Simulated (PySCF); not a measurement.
System: C₃H₁₀O₂Si (SMILES CC(C)O[SiH2]O).

```xyz
16

C    -1.4682   -1.2539   -0.3738
C    -0.6310   -0.1368    0.2176
C    -1.3298    1.2107    0.1595
O     0.5899   -0.0832   -0.4953
Si    2.0577    0.4341    0.0752
O     3.2568   -0.5271   -0.5392
H    -1.6832   -1.0446   -1.4329
H    -2.4222   -1.3599    0.1639
H    -0.9269   -2.2096   -0.3179
H    -0.4204   -0.3771    1.2800
H    -0.7123    1.9957    0.6232
H    -1.5137    1.4952   -0.8881
H    -2.2942    1.1810    0.6889
H     2.3984    1.8023   -0.3908
H     1.9831    0.3788    1.5718
H     3.1461   -1.4750   -0.4191
```

Geometry: PBE0-D3(BJ)/def2-SVP.

Computed with PBE0/pcSseg-1, SCF density, gas phase, non-relativistic (PySCF 2.14.0).

**What can the converged electron density and electron localisation function tell about the bonding?**

Si–O (1.66 Å): the density is about 1.1 e/Å³ at the midpoint; the ELF peaks at about 0.85 between the atoms, as expected for a polar covalent bond.

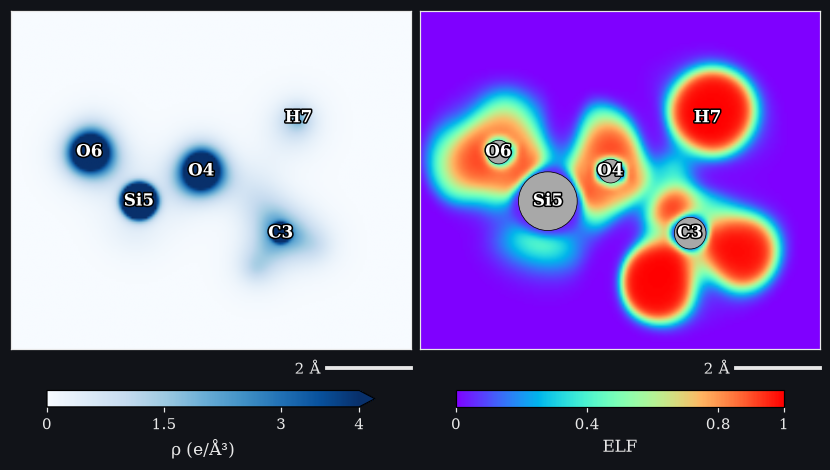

Computed electron density and electron localisation function on the plane of atoms O4, Si5 and O6, in this order. Grey discs cover the atomic cores in the ELF map. 

Timing: the PBE0/pcSseg-1 NMR shielding run behind this (16 atoms in its input) took 40 s (wall time) on one thread of Arm Neoverse N1, with a peak memory of 0.94 GiB. The host was shared with other jobs.
